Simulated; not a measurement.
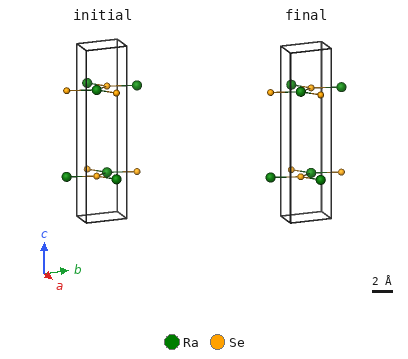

The structure of a crystal of RaSe (built on the hBN type) before (left) and after (right) a relaxation, at one scale.

A ball-and-stick model of the cell of the calculation, seen slightly off an axis.

Case: volume × 0.980.

Method: DFT PBEsol, scalar-relativistic, plane waves, PAW. Settings: plane-wave cutoff 600 eV; k-point mesh 6 × 6 × 2; occupations gaussian; smearing width 0.05 eV; no spin polarisation; cell relaxed at fixed volume; force threshold 0.01 eV/Å; at most 40 steps.

**What changed between the two?**

The atoms keep their places relative to the cell (all moves are under 0.005 Å). The drawn cell changes at constant volume: a = b 5.380 → 5.418 Å (+0.7 %), c 17.681 → 17.435 Å (−1.4 %). Near-neighbour distances that change, for instance: Ra–Se 3.106 → 3.128 Å. The space group stays P6_3/mmc (No. 194). Over 2 accepted moves (3 points after the start) the energy falls by 1.6 meV per atom. All forces vanish by symmetry, so only the cell relaxes. The pressure goes from 0.22 to −0.01 GPa. The SCF was repeated once at an unchanged geometry on a basis and grid sized afresh for the cell, which shifted the energy by less than 0.05 meV per atom at most. The run took 36 s on 4 threads of Arm Neoverse V1, with other jobs on the host, peak memory 2.1 GiB.
